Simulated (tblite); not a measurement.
# Geometry relaxation, with input and output: Si₄N₃H₁₂Cl

- system: Si₄N₃H₁₂Cl, SMILES [SiH3]N[Si](Cl)(N[SiH3])N[SiH3]
- method: GFN2-xTB geometry optimisation, gas phase (tblite 0.8.0)

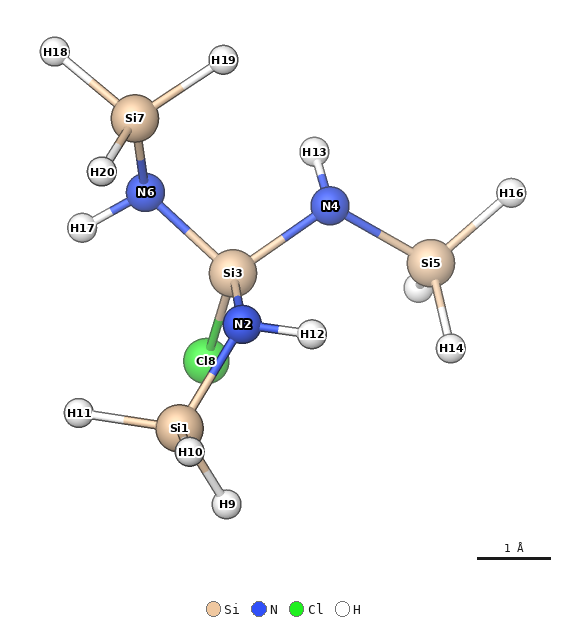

Figure 1. The input geometry (ball-and-stick view, seen at a tilt; atoms are numbered from 1 in the order of the input).

### Input
```
{"job": {"kind": "relax", "xc": "GFN2-xTB", "basis": "xTB"}, "charge": 0, "multiplicity": 1}
Si     1.281354    -1.944162     1.312191
N      0.381812    -0.523511     1.051647
Si     0.179523    -0.054040    -0.519779
N     -0.126599     1.564476    -0.470406
Si     1.233742     2.581469    -0.386140
N     -1.231230    -0.662906    -1.130110
Si    -2.597536    -0.615098    -0.184760
Cl     1.631923    -0.577761    -1.868951
H      2.680095    -1.655056     1.018326
H      1.160605    -2.236120     2.769156
H      0.720036    -3.025270     0.507598
H      0.766999     0.232646     1.582592
H     -0.663131     1.810756    -1.291068
H      2.110138     2.169876     0.724202
H      1.933217     2.567601    -1.717306
H      0.722198     3.955879    -0.150216
H     -1.068808    -1.624671    -1.393324
H     -3.694563    -1.148790    -1.036976
H     -2.967918     0.766083     0.241918
H     -2.485286    -1.564123     0.950174
```

The first line tells a small driver script what to run in tblite; the rest is the geometry in Å.

Run as:
```bash
OMP_NUM_THREADS=1 python <driver script> task.json out
```

### Output
```
step      E/eV     max force
  0    -721.38489    3.565
  1    -721.78951    1.614
  2    -721.91301    0.615
  3    -721.98120    0.701
  4    -722.09204    0.608
  5    -722.16600    0.582
  6    -722.23616    0.568
  7    -722.28662    0.562
  8    -722.32409    0.460
  9    -722.34999    0.370
 10    -722.37010    0.471
 11    -722.39394    0.549
 12    -722.41501    0.376
 13    -722.43081    0.270
 14    -722.44371    0.266
 15    -722.45264    0.283
 16    -722.45991    0.256
 17    -722.46624    0.164
 18    -722.47149    0.216
 19    -722.47655    0.198
 20    -722.48304    0.212
 21    -722.48828    0.168
 22    -722.49250    0.126
 23    -722.49594    0.167
 24    -722.49867    0.174
 25    -722.50098    0.106
 26    -722.50340    0.118
 27    -722.50616    0.125
 28    -722.50880    0.185
 29    -722.51075    0.154
 30    -722.51237    0.105
 31    -722.51441    0.137
 32    -722.51672    0.118
 33    -722.51836    0.106
 34    -722.51902    0.046
 35    -722.51929    0.034
 36    -722.51957    0.046
 37    -722.51997    0.068
 38    -722.52041    0.054
 39    -722.52079    0.042
 40    -722.52114    0.045
 41    -722.52148    0.055
 42    -722.52180    0.054
 43    -722.52210    0.044
 44    -722.52242    0.043
 45    -722.52276    0.051
 46    -722.52301    0.054
 47    -722.52318    0.041
 48    -722.52332    0.031
 49    -722.52351    0.040
 50    -722.52374    0.051
 51    -722.52391    0.040
 52    -722.52399    0.019
 53    -722.52403    0.015
 54    -722.52410    0.022
 55    -722.52424    0.042
 56    -722.52442    0.047
 57    -722.52457    0.027
 58    -722.52464    0.017
 59    -722.52469    0.018
 60    -722.52475    0.033
 61    -722.52486    0.041
 62    -722.52497    0.034
 63    -722.52505    0.015
 64    -722.52509    0.013
 65    -722.52513    0.014
 66    -722.52518    0.022
 67    -722.52527    0.027
 68    -722.52540    0.037
 69    -722.52557    0.039
 70    -722.52574    0.030
 71    -722.52590    0.026
 72    -722.52605    0.025
 73    -722.52621    0.033
 74    -722.52647    0.049
 75    -722.52689    0.068
 76    -722.52747    0.076
 77    -722.52800    0.062
 78    -722.52840    0.042
 79    -722.52866    0.036
 80    -722.52896    0.061
 81    -722.52947    0.079
 82    -722.53037    0.082
 83    -722.53119    0.053
 84    -722.53144    0.037
 85    -722.53164    0.037
 86    -722.53191    0.050
 87    -722.53231    0.058
 88    -722.53270    0.054
 89    -722.53296    0.047
 90    -722.53316    0.041
 91    -722.53370    0.043
 92    -722.53394    0.048
 93    -722.53431    0.034
 94    -722.53451    0.032
 95    -722.53464    0.027
 96    -722.53476    0.025
 97    -722.53496    0.028
 98    -722.53517    0.042
 99    -722.53536    0.031
100    -722.53549    0.031
101    -722.53557    0.027
102    -722.53564    0.028
103    -722.53574    0.025
104    -722.53588    0.032
105    -722.53602    0.029
106    -722.53617    0.031
107    -722.53632    0.030
108    -722.53646    0.026
109    -722.53658    0.019
110    -722.53666    0.017
111    -722.53671    0.016
112    -722.53676    0.015
113    -722.53682    0.015
114    -722.53689    0.019
115    -722.53695    0.018
116    -722.53699    0.012
117    -722.53702    0.010
118    -722.53704    0.011
119    -722.53705    0.010
120    -722.53707    0.010
121    -722.53710    0.016
122    -722.53715    0.021
123    -722.53720    0.019
124    -722.53724    0.011
125    -722.53727    0.011
126    -722.53729    0.013
127    -722.53732    0.020
128    -722.53737    0.021
129    -722.53742    0.018
130    -722.53747    0.013
131    -722.53749    0.011
132    -722.53751    0.011
133    -722.53753    0.010
134    -722.53756    0.010
135    -722.53759    0.015
136    -722.53763    0.024
137    -722.53768    0.025
138    -722.53772    0.017
139    -722.53777    0.017
140    -722.53783    0.020
141    -722.53789    0.027
142    -722.53797    0.030
143    -722.53804    0.022
144    -722.53810    0.016
145    -722.53815    0.018
146    -722.53820    0.020
147    -722.53825    0.017
148    -722.53828    0.014
149    -722.53833    0.015
150    -722.53837    0.022
151    -722.53840    0.018
152    -722.53842    0.011
153    -722.53844    0.011
154    -722.53846    0.012
155    -722.53848    0.015
156    -722.53849    0.011
157    -722.53850    0.006
```

### Trajectory as extended XYZ (Å, eV, eV/Å), 5 of the 28 frames kept, from step=0 to step=157
```
20
Properties=species:S:1:pos:R:3:forces:R:3 step=0 energy=-721.38489
Si    1.2814   -1.9442    1.3122    0.5820  -1.2850   1.1450
N     0.3818   -0.5235    1.0516    0.5320  -0.0710   1.8900
Si    0.1795   -0.0540   -0.5198    1.8240  -0.8000  -1.8520
N    -0.1266    1.5645   -0.4704   -0.6480   2.4200  -0.5420
Si    1.2337    2.5815   -0.3861    1.1590   1.6290  -0.2610
N    -1.2312   -0.6629   -1.1301   -0.0980  -1.8640  -2.1840
Si   -2.5975   -0.6151   -0.1848   -3.1590   0.0990   1.6490
Cl    1.6319   -0.5778   -1.8690   -0.1090  -0.0360   0.2160
H     2.6801   -1.6551    1.0183    0.1760  -0.1760  -0.1110
H     1.1606   -2.2361    2.7692   -0.0370   0.1000  -0.4550
H     0.7200   -3.0253    0.5076    0.0100   0.0790  -0.0240
H     0.7670    0.2326    1.5826   -0.1160   0.2600   0.5460
H    -0.6631    1.8108   -1.2911   -0.3410   0.2160   0.2720
H     2.1101    2.1699    0.7242   -0.1530  -0.0310  -0.2110
H     1.9332    2.5676   -1.7173   -0.1130  -0.0050   0.6460
H     0.7222    3.9559   -0.1502    0.0710  -0.4190  -0.0260
H    -1.0688   -1.6247   -1.3933   -0.2020  -0.0340  -0.5150
H    -3.6946   -1.1488   -1.0370    0.3080   0.1480   0.0570
H    -2.9679    0.7661    0.2419    0.3280  -0.5240  -0.1760
H    -2.4853   -1.5641    0.9502   -0.0140   0.2920  -0.0660
20
Properties=species:S:1:pos:R:3:forces:R:3 step=42 energy=-722.52180
Si    1.4394   -2.0564    1.4386    0.0040   0.0080   0.0100
N     0.7526   -0.5507    0.9256   -0.0180   0.0040  -0.0070
Si    0.2024   -0.0861   -0.6386    0.0290   0.0150  -0.0440
N     0.0591    1.6314   -0.6460   -0.0040   0.0170   0.0060
Si    1.3212    2.8018   -0.4431    0.0090  -0.0060  -0.0050
N    -1.3219   -0.7674   -1.0807    0.0070  -0.0180   0.0030
Si   -2.7856   -0.7175   -0.1586   -0.0190   0.0080  -0.0010
Cl    1.5219   -0.7599   -2.0064   -0.0110   0.0090   0.0260
H     2.8809   -2.0695    1.1719    0.0040  -0.0060  -0.0020
H     1.1661   -2.1313    2.8745    0.0060   0.0040   0.0130
H     0.7839   -3.1414    0.7081   -0.0110   0.0030   0.0000
H     0.6301    0.1551    1.6306    0.0280  -0.0160   0.0170
H    -0.7852    1.9721   -1.0733   -0.0040  -0.0150  -0.0010
H     2.1192    2.3859    0.7108   -0.0190   0.0010   0.0050
H     2.1798    2.8868   -1.6299   -0.0150   0.0140   0.0140
H     0.6177    4.0644   -0.2036    0.0110  -0.0290  -0.0130
H    -1.2641   -1.5172   -1.7497   -0.0180   0.0110  -0.0170
H    -3.8054   -1.2294   -1.0747   -0.0090  -0.0190   0.0010
H    -3.0316    0.6807    0.1937    0.0200   0.0120   0.0070
H    -2.7139   -1.5338    1.0595    0.0100   0.0040  -0.0130
20
Properties=species:S:1:pos:R:3:forces:R:3 step=84 energy=-722.53144
Si    1.3588   -2.0616    1.4396   -0.0150   0.0070  -0.0030
N     0.7990   -0.5264    0.8655    0.0060  -0.0010  -0.0070
Si    0.2336   -0.0868   -0.7007   -0.0170  -0.0110   0.0080
N     0.0545    1.6280   -0.6936    0.0150  -0.0130  -0.0160
Si    1.2723    2.8181   -0.3780   -0.0060   0.0020  -0.0080
N    -1.2881   -0.7839   -1.1231   -0.0170   0.0020   0.0150
Si   -2.7105   -0.7465   -0.1373   -0.0120  -0.0010   0.0060
Cl    1.5435   -0.7573   -2.0760    0.0180   0.0170  -0.0140
H     2.7375   -2.3095    1.0003   -0.0360   0.0030   0.0070
H     1.2762   -1.9564    2.8984    0.0130  -0.0190  -0.0180
H     0.4697   -3.0988    0.9096    0.0180   0.0070   0.0150
H     0.7996    0.2288    1.5281    0.0100  -0.0070   0.0160
H    -0.7727    1.9560   -1.1626    0.0180  -0.0040  -0.0010
H     1.9503    2.4396    0.8645   -0.0180   0.0090  -0.0140
H     2.2515    2.8992   -1.4663   -0.0010   0.0040   0.0060
H     0.5271    4.0701   -0.2399    0.0090  -0.0040   0.0010
H    -1.2594   -1.5087   -1.8206    0.0220   0.0200   0.0040
H    -3.7705   -1.2697   -1.0004    0.0020  -0.0060  -0.0070
H    -2.9428    0.6497    0.2317   -0.0030   0.0030   0.0020
H    -2.5629   -1.5667    1.0695   -0.0070  -0.0060   0.0100
20
Properties=species:S:1:pos:R:3:forces:R:3 step=120 energy=-722.53707
Si    1.2766   -2.0743    1.4298    0.0040  -0.0020   0.0010
N     0.8673   -0.5010    0.8343   -0.0050   0.0010  -0.0010
Si    0.2682   -0.0735   -0.7216    0.0030   0.0030  -0.0080
N     0.0757    1.6396   -0.7437    0.0010   0.0060   0.0000
Si    1.2368    2.8593   -0.3427    0.0020   0.0050  -0.0040
N    -1.2513   -0.7942   -1.1070    0.0010  -0.0030   0.0000
Si   -2.6649   -0.7925   -0.1072   -0.0040   0.0010   0.0000
Cl    1.5598   -0.7275   -2.1278    0.0000   0.0040   0.0090
H     2.5245   -2.5422    0.8197   -0.0020   0.0040  -0.0010
H     1.4220   -1.8932    2.8746    0.0040  -0.0040   0.0000
H     0.1934   -3.0045    1.1013   -0.0030  -0.0040   0.0030
H     0.9556    0.2652    1.4779   -0.0010  -0.0040  -0.0070
H    -0.7106    1.9512   -1.2883   -0.0010  -0.0050   0.0090
H     1.7842    2.5318    0.9762   -0.0010   0.0030  -0.0010
H     2.3258    2.9272   -1.3220   -0.0040   0.0000   0.0050
H     0.4664    4.1028   -0.3167    0.0060  -0.0040  -0.0050
H    -1.2244   -1.4959   -1.8275    0.0000   0.0000   0.0030
H    -3.7171   -1.3367   -0.9677    0.0000  -0.0010  -0.0030
H    -2.9271    0.5950    0.2742    0.0010  -0.0010  -0.0010
H    -2.4944   -1.6194    1.0929    0.0000   0.0020   0.0010
20
Properties=species:S:1:pos:R:3:forces:R:3 step=157 energy=-722.53850
Si    1.2739   -2.0909    1.4223   -0.0010   0.0000  -0.0010
N     0.8788   -0.5065    0.8453    0.0010  -0.0010   0.0000
Si    0.2740   -0.0618   -0.7043   -0.0020  -0.0030   0.0040
N     0.0627    1.6489   -0.7073    0.0020  -0.0050  -0.0010
Si    1.2357    2.8713   -0.3500   -0.0030  -0.0030   0.0010
N    -1.2355   -0.7972   -1.1024   -0.0020   0.0020   0.0000
Si   -2.6652   -0.7962   -0.1259    0.0000   0.0010  -0.0010
Cl    1.5783   -0.6804   -2.1136   -0.0020   0.0000   0.0030
H     2.4586   -2.5968    0.7247    0.0000   0.0020  -0.0010
H     1.5250   -1.9093    2.8523    0.0030   0.0020  -0.0020
H     0.1439   -2.9941    1.1824    0.0020   0.0030   0.0010
H     0.9560    0.2492    1.5023   -0.0020   0.0010  -0.0020
H    -0.7562    1.9554   -1.2036    0.0040   0.0000   0.0020
H     1.7468    2.6196    1.0007   -0.0030  -0.0020  -0.0040
H     2.3480    2.8576   -1.3037   -0.0010   0.0010   0.0020
H     0.4858    4.1248   -0.4219    0.0020   0.0010   0.0010
H    -1.1922   -1.5061   -1.8149   -0.0020   0.0000   0.0020
H    -3.7003   -1.3536   -0.9986    0.0030   0.0000   0.0020
H    -2.9419    0.5931    0.2396    0.0010  -0.0020  -0.0020
H    -2.5097   -1.6097    1.0856    0.0000   0.0030  -0.0050
```

### Key numbers

| quantity | value |
| --- | --- |
| outcome | converged |
| total energy | −722.5385 eV |
| hardware | 1 CPU thread, shared host |
| wall time | 14 s |
| peak memory | 0.18 GiB |

Hardware: one thread of Arm Neoverse V1. The machine was shared with other jobs.
